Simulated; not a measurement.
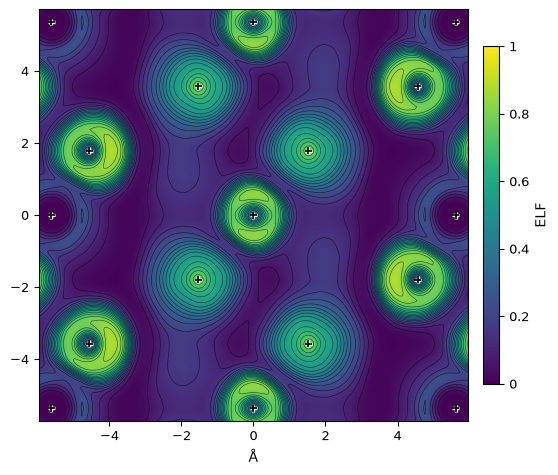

The electron localisation function on a plane through atoms (crosses mark nuclei in the plane).

All numbers below come from DFT, PBEsol, plane waves, PAW.

Candidates:
A. SnAu2O3, a = 3.10 Å, b = 3.10 Å, c = 11.23 Å, α = 90.00°, β = 90.00°, γ = 120.00°. Space group P-3m1; a cell that goes back to a database of computed crystals (as listed there, or changed since), not necessarily the ambient phase; started from the CaSm2S3-164 prototype, which need not be the ambient phase.
B. Ti2AgSb3, a = 5.51 Å, b = 13.06 Å, c = 4.05 Å, α = 90.00°, β = 90.00°, γ = 90.00°. Space group Cmmm; a cell that goes back to a database of computed crystals (as listed there, or changed since), not necessarily the ambient phase; started from the Li2CeO3-65 prototype, which need not be the ambient phase; computed without spin polarisation.

Q: Which candidate gave the map?

A: Candidate A: SnAu2O3 on the (110) plane of the conventional cell, which holds Sn, Au and O. Sn–O (2.08 Å): the ELF peaks at about 0.80 in the valence shell of O, 0.6 Å from its nucleus, and is about 0.25 at the midpoint (no localised pair shows between them). Au–O (2.35 Å): the ELF is about 0.15 at the midpoint: no shared electron pair shows on this line.

Of two timed runs behind this (PBEsol relaxation; inputs of 6 atoms), the shorter took 36 s of wall time and the longer 63 s, on 2 threads of AMD EPYC 7R43 (Zen 3) or Intel Xeon 6975P-C (Granite Rapids). Launch command: `dft run input.yaml --threads 2 --pin off --max-ram 2211MiB --backend cpu --events-out ev --progress --plain --runs-dir out`. The hosts were shared with other jobs. The program was a development build.
